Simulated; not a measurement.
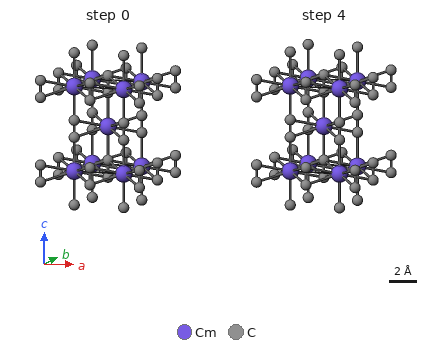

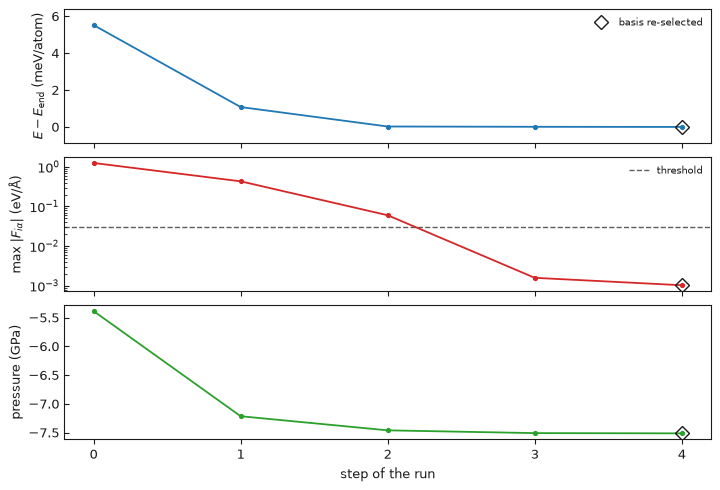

First and last geometry of a relaxation of solid CmC$_{2}$ (a generated structure, set up in I4/mmm) (coarse preliminary run), with the history of the run. The picture is a ball-and-stick view of the conventional cell (2 times the calculation's cell), seen slightly off an axis. Lengths and directions refer to the drawn axes.

Method: DFT PBE, scalar-relativistic, plane waves, PAW. Set-up: plane-wave cutoff 420 eV; k-point mesh 6 × 6 × 6; occupations gaussian; smearing width 0.1 eV; collinear spin; cell relaxed at fixed volume; force threshold 0.03 eV/Å; at most 40 steps.

Did the run converge, and what did it change?

It converged. Over 3 accepted moves (4 points after the start) the energy falls by 5.5 meV per atom. The largest force component goes from 1.3 to 0.001 eV/Å. The pressure goes from −5.39 to −7.51 GPa. The SCF was repeated once at an unchanged geometry on a basis and grid sized afresh for the cell, which shifted the energy by less than 0.05 meV per atom at most. The largest moves relative to the cell, 0.006 Å, are those of C atoms. Cm stays in place. The drawn cell changes at constant volume: a = b 3.917 → 3.901 Å (−0.4 %), c 6.368 → 6.420 Å (+0.8 %). Some distances before and after: C–C 1.283 → 1.305 Å, C–Cm 2.543 → 2.558 Å, C–Cm 2.843 → 2.835 Å. The space group stays I4/mmm (No. 139). The run may lie on a higher electronic state than the lowest, so the end point isn't shown to be the ground-state structure.

```csv
step,"E − E(0), meV/atom","largest force component, eV/Å","pressure, GPa",note
0,0.00,1.2533,-5.39,
1,-4.44,0.4317,-7.21,
2,-5.50,0.0601,-7.46,
3,-5.51,0.0016,-7.51,
4,-5.52,0.0010,-7.51,"same geometry, new basis"
```

The PBE fixed-volume relaxation behind this (3 atoms in its input) took 17 s of wall time on 2 threads of Arm Neoverse N1, with a peak memory of 0.37 GiB. Launch command: `dft run input.yaml --threads 2 --pin off --max-ram 4096MiB --backend cpu --events-out ev --progress --plain --runs-dir out`. The host was shared with other jobs. The program was a development build.
